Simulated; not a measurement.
# How bonds meet in amorphous Si₇Ge₃

Amorphous Si₇Ge₃ at 3.16 g/cm³. The cell comes from a melt at 3500 K, run with Tersoff's potential (1989) and cooled to 700 K at 100 K/ps. After that the atoms were relaxed with PBE in the fixed cell. The density is an input, not a result.

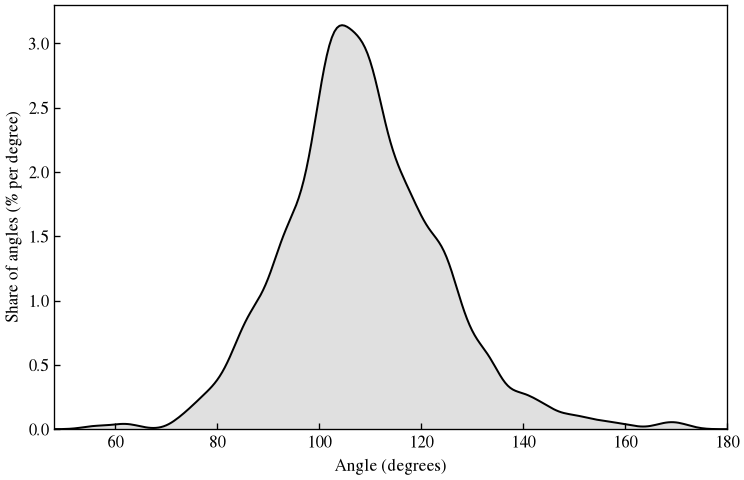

The bond angles average 108.5° with a standard deviation of 15.2°; 90 % of the atoms have four neighbours, 6 % five and 4 % three. The curve is smoothed by 2.5°.

Values given without a source come from calculations.

The run (relaxation of atoms, PBE, Si7Ge3, 120 atoms, k-mesh 1×1×1, cutoff 420 eV) took 8.7 min on 4 threads of Arm Neoverse V2, shared host.
